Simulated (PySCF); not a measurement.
**Run report: C10H18O2, spin–spin coupling calculation**

C10H18O2, computed with PBE/pcJ-1 indirect spin-spin coupling, non-relativistic, gas phase (PySCF 2.14.0).

The geometry comes from this level: PBE0-D3(BJ)/def2-SVP. Figures and captions count atoms from 1; the log counts them from 0 in places.

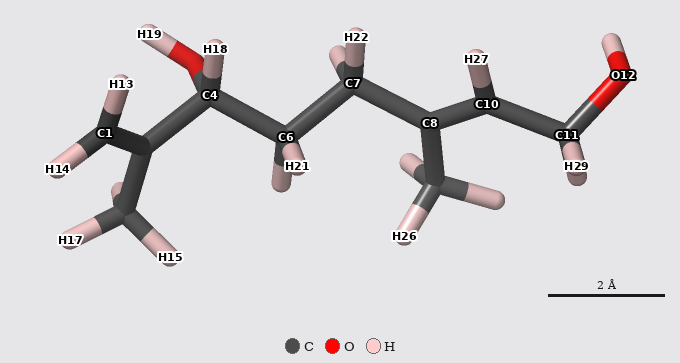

*The structure (stick view, seen at a tilt; atoms are numbered from 1 in the order of the input).*

Bond lengths as drawn: C–C 1.34 to 1.53 Å, C–H 1.09 to 1.11 Å, C–O 1.41 Å and H–O 0.96 Å.

### The input
```
{"job": {"kind": "j", "xc": "PBE", "basis": "pcJ-1"}, "charge": 0, "multiplicity": 1}
C     -4.229545     0.143204     0.565312
C     -3.240814    -0.685302     0.211495
C     -3.216975    -2.137594     0.580773
C     -2.083284    -0.182766    -0.625345
O     -1.976042    -0.918949    -1.827918
C     -0.742692    -0.295260     0.084905
C      0.401138     0.295565    -0.736470
C      1.748801     0.191505    -0.074848
C      2.232328    -1.204403     0.193987
C      2.432047     1.303629     0.245597
C      3.782495     1.412810     0.875956
O      4.633699     2.266067     0.147131
H     -4.217330     1.198035     0.273626
H     -5.079161    -0.198664     1.163560
H     -2.424711    -2.346703     1.318644
H     -2.991892    -2.748626    -0.306835
H     -4.174131    -2.464170     1.009694
H     -2.264312     0.889075    -0.845774
H     -2.797770    -0.803021    -2.316436
H     -0.548527    -1.360788     0.288018
H     -0.813815     0.214255     1.059782
H      0.182164     1.353304    -0.955845
H      0.424771    -0.232409    -1.705479
H      2.051422    -1.850083    -0.680807
H      3.301179    -1.247688     0.441059
H      1.684780    -1.658027     1.037044
H      1.978235     2.274306     0.007797
H      4.236187     0.415076     1.030333
H      3.689558     1.867378     1.877472
H      4.636977     1.950204    -0.762806
```

The first line tells a small driver script what to run in PySCF; the rest is the geometry in Å.

Run on 8 threads of Intel Xeon (Sapphire Rapids), 64 GiB of memory available, shared host.

### Log
```
coarse grid: 24192 points
cycle   1  E = -541.2193544018  dE =  1.011e+00  |g| = 1.158e+00  |ddm| = 4.429e+00
cycle   2  E = -540.6740044281  dE =  5.453e-01  |g| = 2.022e+00  |ddm| = 3.074e+00
cycle   3  E = -541.4847674914  dE = -8.108e-01  |g| = 2.833e-01  |ddm| = 2.294e+00
cycle   4  E = -541.4992091990  dE = -1.444e-02  |g| = 1.124e-01  |ddm| = 3.593e-01
cycle   5  E = -541.5016842836  dE = -2.475e-03  |g| = 4.643e-02  |ddm| = 1.242e-01
cycle   6  E = -541.5021521543  dE = -4.679e-04  |g| = 1.917e-02  |ddm| = 5.128e-02
cycle   7  E = -541.5022461897  dE = -9.404e-05  |g| = 2.455e-03  |ddm| = 1.764e-02
cycle   8  E = -541.5022469597  dE = -7.699e-07  |g| = 1.522e-03  |ddm| = 3.305e-03
final grid: 231192 points
cycle   9  E = -541.6333801967  dE = -3.972e-04  |g| = 2.393e-02  |ddm| = 7.832e-02
cycle  10  E = -541.6331350107  dE =  2.452e-04  |g| = 4.151e-02  |ddm| = 5.168e-02
cycle  11  E = -541.6334986860  dE = -3.637e-04  |g| = 5.439e-03  |ddm| = 3.589e-02
cycle  12  E = -541.6335039670  dE = -5.281e-06  |g| = 1.801e-03  |ddm| = 5.521e-03
cycle  13  E = -541.6335043707  dE = -4.037e-07  |g| = 1.196e-03  |ddm| = 2.029e-03
cycle  14  E = -541.6335047375  dE = -3.668e-07  |g| = 1.286e-04  |ddm| = 1.070e-03
cycle  15  E = -541.6335047406  dE = -3.147e-09  |g| = 5.622e-05  |ddm| = 1.740e-04
cycle  16  E = -541.6335047412  dE = -6.075e-10  |g| = 2.339e-05  |ddm| = 7.113e-05
```

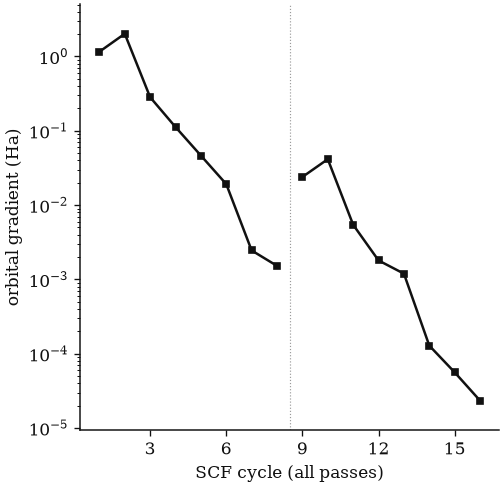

*Convergence of the self-consistent field: orbital gradient against the SCF cycle. The dotted line marks the change from a coarse to the final integration grid.*

The first 8 cycles use a coarse grid, the final grid takes over at cycle 9, and the field converges after 16 cycles in all.

```
converged SCF energy = -541.6335047412

Indirect spin-spin couplings (Hz)
  i      j    bonds     total        FC       PSO       DSO        SD
  0 C   12 H    1    150.614   149.439     0.512     0.663         -
  0 C   13 H    1    151.928   150.781     0.507     0.639         -
  0 C   14 H    3      4.804     4.944     0.181    -0.322         -
  0 C   15 H    3      6.590     6.682     0.309    -0.401         -
  0 C   16 H    3      5.983     6.309    -0.351     0.026         -
  0 C   17 H    3      5.577     5.805    -0.411     0.184         -
  0 C   19 H    4     -0.166    -0.179     0.250    -0.237         -
  1 C   12 H    2      0.468     2.363    -1.561    -0.334         -
  1 C   13 H    2     -0.055     1.752    -1.449    -0.357         -
  1 C   14 H    2     -5.864    -5.868     0.002     0.001         -
  1 C   15 H    2     -6.356    -6.301    -0.076     0.022         -
  1 C   16 H    2     -2.706    -2.376    -0.258    -0.073         -
  1 C   17 H    2      1.349     1.689    -0.449     0.109         -
  1 C   18 H    3      0.419     0.345    -0.104     0.178         -
  1 C   19 H    3      2.267     2.311    -0.246     0.201         -
  1 C   20 H    3      1.143     1.059    -0.181     0.264         -
  1 C   21 H    4     -0.201    -0.182     0.090    -0.109         -
  1 C   22 H    4     -0.504    -0.485     0.147    -0.166         -
  2 C   12 H    3     10.493    10.601     0.365    -0.472         -
  2 C   13 H    3      6.183     6.312    -0.127    -0.002         -
  2 C   14 H    1    119.276   117.351     1.188     0.737         -
  2 C   15 H    1    122.130   120.341     1.040     0.749         -
  2 C   16 H    1    124.383   122.586     1.101     0.696         -
  2 C   17 H    3      3.099     3.104     0.404    -0.409         -
  2 C   19 H    4      0.454     0.376    -0.274     0.352         -
  2 C   21 H    5      0.344     0.351     0.190    -0.196         -
  3 C   12 H    3      7.371     7.457    -0.290     0.204         -
  3 C   13 H    3     12.297    12.360     0.303    -0.365         -
  3 C   14 H    3      0.821     0.855    -0.093     0.060         -
  3 C   15 H    3      2.015     2.026    -0.161     0.151         -
  3 C   16 H    3      6.082     6.074     0.345    -0.337         -
  3 C   17 H    1    131.468   130.450    -0.351     1.369         -
  3 C   18 H    2     -1.530    -1.550     0.359    -0.340         -
  3 C   19 H    2     -5.570    -5.574    -0.166     0.170         -
  3 C   20 H    2      0.830     0.878    -0.205     0.157         -
  3 C   21 H    3      2.530     2.548    -0.262     0.244         -
  3 C   22 H    3      2.002     2.026    -0.209     0.185         -
  4 O   12 H    4      0.304     0.263    -0.059     0.100         -
  4 O   13 H    4      0.186     0.220    -0.207     0.173         -
  4 O   14 H    4      0.295     0.270    -0.041     0.066         -
  4 O   16 H    4     -0.387    -0.408    -0.125     0.146         -
  4 O   17 H    2     -2.375    -2.004    -0.469     0.098         -
  4 O   18 H    1    -61.428   -49.490   -11.543    -0.394         -
  4 O   19 H    3     -2.256    -2.102    -0.055    -0.099         -
  4 O   20 H    3    -10.011   -10.091    -0.154     0.234         -
  4 O   21 H    4      0.189     0.206    -0.016    -0.002         -
  5 C   12 H    4     -0.577    -0.570     0.055    -0.062         -
  5 C   14 H    4     -0.261    -0.302    -0.275     0.317         -
  5 C   15 H    4     -0.376    -0.369    -0.054     0.047         -
  5 C   16 H    4      0.259     0.257     0.239    -0.237         -
  5 C   17 H    2     -1.645    -1.580    -0.156     0.091         -
  5 C   18 H    3      9.888     9.937     0.617    -0.666         -
  5 C   19 H    1    119.510   117.753     0.610     1.146         -
  5 C   20 H    1    122.002   120.268     0.658     1.076         -
  5 C   21 H    2     -2.918    -2.924    -0.037     0.043         -
  5 C   22 H    2     -5.485    -5.537    -0.030     0.083         -
  5 C   23 H    4     -0.414    -0.418    -0.099     0.103         -
  5 C   24 H    4      0.250     0.246     0.218    -0.214         -
  5 C   25 H    4     -0.639    -0.683    -0.272     0.316         -
  5 C   26 H    4     -1.025    -1.014    -0.003    -0.008         -
  5 C   27 H    5      0.299     0.295     0.087    -0.083         -
  5 C   28 H    5      2.216     2.217     0.048    -0.049         -
  6 C   17 H    3      3.397     3.333    -0.153     0.216         -
  6 C   18 H    4      0.273     0.312     0.343    -0.382         -
  6 C   19 H    2     -2.475    -2.518    -0.013     0.057         -
  6 C   20 H    2     -3.235    -3.228    -0.028     0.021         -
  6 C   21 H    1    120.176   118.444     0.674     1.058         -
  6 C   22 H    1    121.562   119.869     0.624     1.068         -
  6 C   23 H    3      3.310     3.303    -0.163     0.170         -
  6 C   24 H    3      7.427     7.469     0.309    -0.351         -
  6 C   25 H    3      0.711     0.750    -0.035    -0.003         -
  6 C   26 H    3      7.766     7.901    -0.335     0.201         -
  6 C   27 H    4     -0.397    -0.383     0.171    -0.185         -
  6 C   28 H    4     -1.111    -1.115     0.185    -0.181         -
  7 C   17 H    4     -0.245    -0.234     0.074    -0.085         -
  7 C   19 H    3      1.825     1.871    -0.251     0.206         -
  7 C   20 H    3      1.995     1.921    -0.142     0.215         -
  7 C   21 H    2     -3.193    -2.838    -0.406     0.051         -
  7 C   22 H    2     -5.420    -5.402    -0.108     0.090         -
  7 C   23 H    2     -5.247    -5.145    -0.102     0.000         -
  7 C   24 H    2     -2.837    -2.586    -0.200    -0.051         -
  7 C   25 H    2     -6.092    -6.136     0.037     0.007         -
  7 C   26 H    2      1.301     3.037    -1.530    -0.206         -
  7 C   27 H    3      3.512     3.804    -0.422     0.130         -
  7 C   28 H    3      5.430     5.483     0.180    -0.232         -
  7 C   29 H    4     -0.172    -0.164    -0.046     0.038         -
  8 C   17 H    5      0.384     0.392     0.166    -0.175         -
  8 C   19 H    4      0.228     0.176    -0.312     0.363         -
  8 C   21 H    3      6.546     6.603     0.334    -0.392         -
  8 C   22 H    3      2.582     2.571    -0.068     0.079         -
  8 C   23 H    1    120.221   118.352     1.138     0.732         -
  8 C   24 H    1    121.542   119.712     1.090     0.740         -
  8 C   25 H    1    120.308   118.374     1.192     0.742         -
  8 C   26 H    3      7.457     7.578     0.321    -0.442         -
  8 C   27 H    4      0.304     0.252    -0.279     0.332         -
  8 C   28 H    4     -0.724    -0.680     0.097    -0.141         -
  9 C   19 H    4     -0.168    -0.181     0.174    -0.161         -
  9 C   20 H    4     -0.240    -0.233    -0.104     0.098         -
  9 C   21 H    3      6.505     6.771    -0.507     0.241         -
  9 C   22 H    3      4.874     4.969     0.148    -0.243         -
  9 C   23 H    3      5.297     5.389     0.258    -0.350         -
  9 C   24 H    3      3.750     4.075    -0.407     0.081         -
  9 C   25 H    3      4.414     4.529     0.113    -0.228         -
  9 C   26 H    1    145.712   144.405     0.292     1.016         -
  9 C   27 H    2      0.938     1.174    -0.178    -0.058         -
  9 C   28 H    2     -4.470    -4.370    -0.056    -0.043         -
  9 C   29 H    3      1.780     1.765    -0.153     0.168         -
 10 C   21 H    4      0.279     0.294     0.110    -0.124         -
 10 C   22 H    4      0.312     0.329     0.174    -0.190         -
 10 C   23 H    4     -0.446    -0.399     0.140    -0.186         -
 10 C   24 H    4      0.583     0.548    -0.328     0.363         -
 10 C   25 H    4     -1.021    -0.990     0.030    -0.061         -
 10 C   26 H    2      2.126     2.311    -0.078    -0.106         -
 10 C   27 H    1    128.342   127.228     0.071     1.043         -
 10 C   28 H    1    135.152   134.088     0.078     0.985         -
 10 C   29 H    2     -2.523    -2.650     0.628    -0.501         -
 11 O   22 H    5     -0.920    -0.895    -0.097     0.072         -
 11 O   23 H    5     -0.749    -0.730    -0.124     0.105         -
 11 O   25 H    5     -0.884    -0.907    -0.108     0.131         -
 11 O   26 H    3     -1.047    -1.090     0.035     0.007         -
 11 O   27 H    2     -2.334    -1.841    -0.675     0.182         -
 11 O   28 H    2    -14.196   -13.473    -0.830     0.107         -
 11 O   29 H    1    -58.732   -46.568   -11.842    -0.321         -
 12 H   13 H    2      2.440     2.170     3.470    -3.201         -
 12 H   14 H    4     -2.698    -2.565     1.452    -1.584         -
 12 H   15 H    4     -0.944    -0.814     1.529    -1.659         -
 12 H   17 H    4     -0.452    -0.555    -2.255     2.358         -
 13 H   14 H    4     -2.862    -2.726     0.729    -0.866         -
 13 H   15 H    4     -1.806    -1.675     1.141    -1.272         -
 13 H   16 H    4     -0.469    -0.462    -1.472     1.465         -
 14 H   15 H    2    -17.569   -17.761     2.184    -1.991         -
 14 H   16 H    2    -13.290   -13.437     2.432    -2.286         -
 14 H   17 H    4     -0.570    -0.482     1.385    -1.473         -
 15 H   16 H    2    -11.282   -11.397     2.467    -2.352         -
 15 H   17 H    4     -0.467    -0.367     1.458    -1.558         -
 16 H   17 H    4      0.780     0.854     1.539    -1.614         -
 16 H   21 H    6      0.223     0.265     0.882    -0.924         -
 17 H   18 H    3      1.826     1.934     0.155    -0.264         -
 17 H   19 H    3     11.396    11.464     2.297    -2.366         -
 17 H   20 H    3      1.815     1.827    -0.211     0.199         -
 17 H   21 H    4     -0.174    -0.299    -1.995     2.121         -
 17 H   22 H    4     -0.348    -0.289    -0.065     0.006         -
 17 H   24 H    6      0.212     0.246     0.841    -0.875         -
 18 H   19 H    4     -0.348    -0.244     2.252    -2.357         -
 18 H   20 H    4      2.847     2.944     2.240    -2.337         -
 18 H   22 H    5     -0.151    -0.070     1.272    -1.353         -
 19 H   20 H    2    -12.572   -12.802     1.473    -1.243         -
 19 H   21 H    3     13.838    13.871     2.292    -2.324         -
 19 H   22 H    3      4.278     4.273    -0.255     0.260         -
 19 H   25 H    5      0.193     0.013    -2.547     2.728         -
 20 H   21 H    3      3.862     3.888    -0.059     0.034         -
 20 H   22 H    3     14.254    14.286     2.342    -2.374         -
 21 H   22 H    2    -12.480   -12.687     1.554    -1.347         -
 21 H   24 H    4      1.568     1.632     1.495    -1.560         -
 21 H   25 H    4     -0.648    -0.565     1.370    -1.454         -
 21 H   26 H    4     -0.394    -0.521    -2.442     2.569         -
 22 H   23 H    4     -0.984    -1.071    -1.720     1.807         -
 22 H   24 H    4     -0.477    -0.435     1.023    -1.065         -
 22 H   25 H    4     -1.446    -1.378     0.598    -0.666         -
 22 H   26 H    4     -1.586    -1.509     0.664    -0.740         -
 22 H   27 H    5      0.453     0.496     0.625    -0.668         -
 22 H   28 H    5      2.299     2.356     1.009    -1.065         -
 22 H   29 H    6     -0.204    -0.203    -0.190     0.189         -
 23 H   24 H    2    -11.497   -11.630     2.354    -2.222         -
 23 H   25 H    2    -16.777   -16.966     2.213    -2.025         -
 23 H   26 H    4     -1.287    -1.182     1.455    -1.561         -
 23 H   27 H    5      0.466     0.477     0.429    -0.439         -
 23 H   28 H    5      2.110     2.184     1.191    -1.264         -
 24 H   25 H    2    -14.319   -14.491     2.264    -2.093         -
 24 H   26 H    4     -0.674    -0.511     1.456    -1.619         -
 24 H   27 H    5     -0.598    -0.924    -3.457     3.783         -
 25 H   26 H    4     -2.748    -2.637     1.364    -1.475         -
 25 H   27 H    5      0.483     0.490    -0.156     0.149         -
 25 H   28 H    5      3.018     3.081     0.278    -0.341         -
 25 H   29 H    6     -0.223    -0.158     0.743    -0.808         -
 26 H   27 H    3     10.663    10.782     2.524    -2.643         -
 26 H   28 H    3      3.288     3.338     0.440    -0.490         -
 26 H   29 H    4     -0.324    -0.213    -0.054    -0.057         -
 27 H   28 H    2    -13.599   -13.666     1.783    -1.717         -
 27 H   29 H    3      0.459     0.628     1.036    -1.205         -
 28 H   29 H    3     16.541    16.602     4.461    -4.521         -
```

### Key numbers

```csv
quantity,value
outcome,converged
total energy,−541.633505 hartree
HOMO,−5.61 eV
LUMO,−0.88 eV
dipole moment,2.61 D
wall time,89 s (CPU time 4.4 min)
peak memory,4.9 GiB
```
